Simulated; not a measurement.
A series of calculations on RaSe

**1. Relaxation**

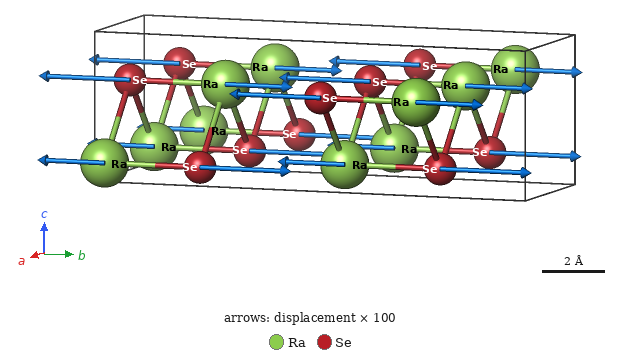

A relaxation of crystalline RaSe (built on the CrB type) (coarse preliminary run). The starting structure is drawn; blue arrows show the displacements (the part carried along by the change of the cell is left out), magnified 100 times.

A ball-and-stick model of the conventional cell (2 times the calculation's cell), repeated 2 × 1 × 1 with one cell outlined, seen slightly off an axis. Lengths and directions refer to the drawn axes.

Case: volume 41.967 Å^3/atom.

All numbers below come from an electronic-structure code, DFT PBEsol, scalar-relativistic, plane waves, PAW. Settings: plane-wave cutoff 600 eV; k-point mesh 4 × 4 × 4; occupations gaussian; smearing width 0.05 eV; no spin polarisation; cell relaxed at fixed volume; force threshold 0.01 eV/Å; at most 40 steps.

### Atoms of which element are displaced furthest, and by how much?

Selenium: up to 0.032 Å, against 0.023 Å for radium.

### What happened in the run?

Over 3 accepted moves (4 points after the start) the energy falls by 2.7 meV per cell of the calculation. The largest force component goes from 0.021 to 0.007 eV/Å. The pressure goes from −1.17 to −1.65 GPa. The SCF was repeated once at an unchanged geometry on a basis and grid sized afresh for the cell, which shifted the energy by less than 0.05 meV per cell of the calculation at most. The largest moves relative to the cell, 0.032 Å, are those of Se atoms. By element the largest moves are Se 0.032 Å, Ra 0.023 Å. The drawn cell changes at constant volume: a 4.615 → 4.621 Å (+0.1 %), b 14.882 → 14.709 Å (−1.2 %), c 4.889 → 4.939 Å (+1.0 %). Among the contacts that change: Ra–Se 3.361 → 3.382 Å, Ra–Se 3.299 → 3.315 Å. The space group stays Cmcm (No. 63). The run took 14 s on 4 threads of Intel(R) Xeon(R) 6975P-C (Granite Rapids), with other jobs on the host, peak memory 1.1 GiB.

**2. Relaxation**

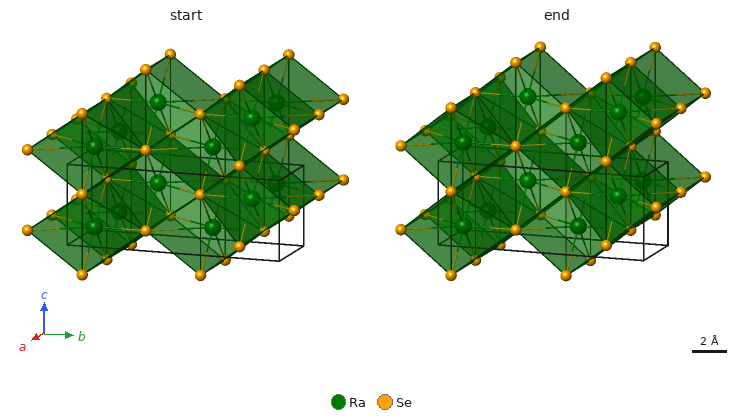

The structure of solid RaSe (built on the CrB type) (coarse preliminary run) before (left) and after (right) a relaxation, at one scale.

Style: polyhedral. Shown: the conventional cell (2 times the calculation's cell), repeated 1 × 1 × 2 with one cell outlined, slightly off an axis. Lengths and directions refer to the drawn axes.

Case: volume 37.875 Å^3/atom.

These are results of DFT PBEsol, scalar-relativistic, plane waves, PAW, not measurements. (plane-wave cutoff 600 eV; k-point mesh 4 × 4 × 4; occupations gaussian; smearing width 0.05 eV; no spin polarisation; cell relaxed at fixed volume; force threshold 0.04 eV/Å; at most 40 steps)

> What changed between the two?

The largest moves relative to the cell, 0.090 Å, are those of Se atoms. Largest moves by element: Se 0.090 Å, Ra 0.082 Å. The drawn cell changes at constant volume: a 4.478 → 4.454 Å (−0.5 %), b 13.572 → 13.135 Å (−3.2 %), c 4.985 → 5.179 Å (+3.9 %). Near-neighbour distances that change, for instance: Ra–Se 4.158 → 3.914 Å, Ra–Se 3.282 → 3.349 Å, Ra–Se 3.351 → 3.415 Å. The space group stays Cmcm (No. 63). The energy falls by 9.6 meV per atom in 3 accepted moves (4 points after the start). The largest force component goes from 0.17 to 0.018 eV/Å. The pressure goes from −0.59 to −1.92 GPa. At 1 point the geometry stayed and the basis and grid were re-selected for the new cell (energy shift of less than 0.05 meV per atom at most each time). The run took 14 s on 4 threads of Intel(R) Xeon(R) 6975P-C (Granite Rapids), with other jobs on the host, peak memory 1 GiB.

**3. A change**

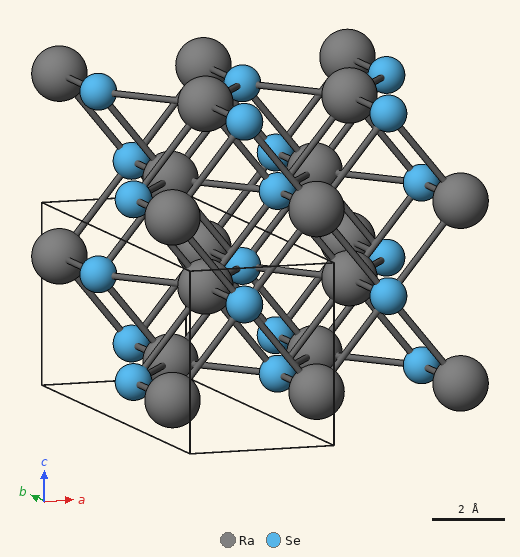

The starting point is a crystal of RaSe (built on the CrB type). The picture is a ball-and-stick view of the conventional cell (2 times the calculation's cell), repeated 2 × 1 × 2 with one cell outlined, seen slightly off an axis. Lengths and directions refer to the drawn axes.

Level of theory: DFT PBEsol, scalar-relativistic, plane waves, PAW. Set-up: plane-wave cutoff 600 eV; k-point mesh 6 × 6 × 6; occupations gaussian; smearing width 0.05 eV; no spin polarisation.

Now this is done to it. The volume is changed by −2.0 %. The cell's shape and the atoms are relaxed at that volume.

Q: Predict the response.

A: It costs 1.5 meV per atom. The pressure goes from 0.0 to 0.7 GPa. The volume changes by −2.0 %, with a 4.302 → 4.262 Å (−0.9 %), b 12.510 → 12.402 Å (−0.9 %), c 5.214 → 5.203 Å (−0.2 %). The largest moves relative to the cell, 0.010 Å, are those of Ra atoms. Largest moves by element: Ra 0.010 Å, Se 0.001 Å. Some distances before and after: Ra–Se 3.665 → 3.624 Å, Ra–Se 3.288 → 3.270 Å, Ra–Se 3.380 → 3.363 Å. The space group stays Cmcm (No. 63).
